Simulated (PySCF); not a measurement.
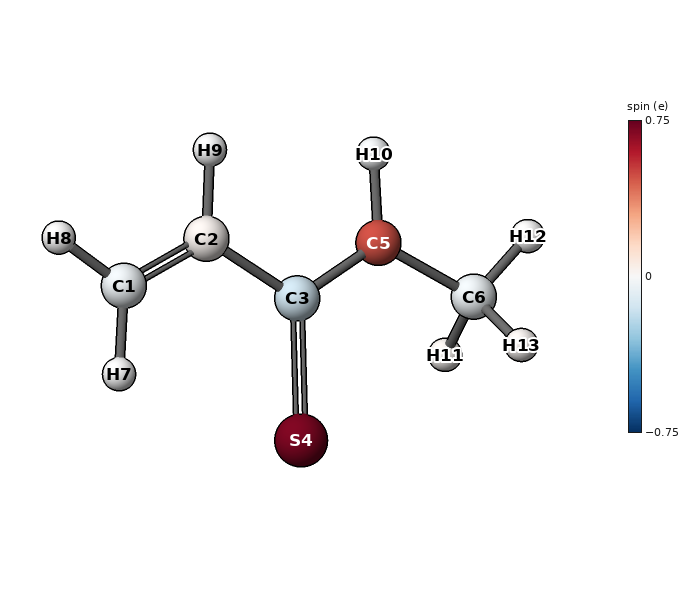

Atoms are coloured by their Mulliken spin populations. State: neutral, doublet. The geometry was computed by an optimisation with GFN2-xTB. No frequency run is at hand to confirm it as a minimum. Level of theory: UKS B3LYP, pcH-1 on C H S, non-relativistic (PySCF 2.14.0).

Give the Mulliken spin populations atom by atom.

```json
{"atom": "C1", "value (e)": "−0.04"}
{"atom": "C2", "value (e)": "0.03"}
{"atom": "C3", "value (e)": "−0.15"}
{"atom": "S4", "value (e)": "0.70"}
{"atom": "C5", "value (e)": "0.48"}
{"atom": "C6", "value (e)": "−0.04"}
{"atom": "H7", "value (e)": "0.00"}
{"atom": "H8", "value (e)": "0.00"}
{"atom": "H9", "value (e)": "0.00"}
{"atom": "H10", "value (e)": "−0.02"}
{"atom": "H11", "value (e)": "0.02"}
{"atom": "H12", "value (e)": "0.00"}
{"atom": "H13", "value (e)": "0.02"}
```

The run warned: orbitally degenerate or nearly so: second-order g, spin-orbit hyperfine and D do not apply.

Mulliken values depend strongly on the basis set.

Run time: the PySCF run behind this (13 atoms in its input) took 61 s on one thread of Arm Neoverse N1, with a peak memory of 0.87 GiB. The host was shared with other jobs, which can slow a run.
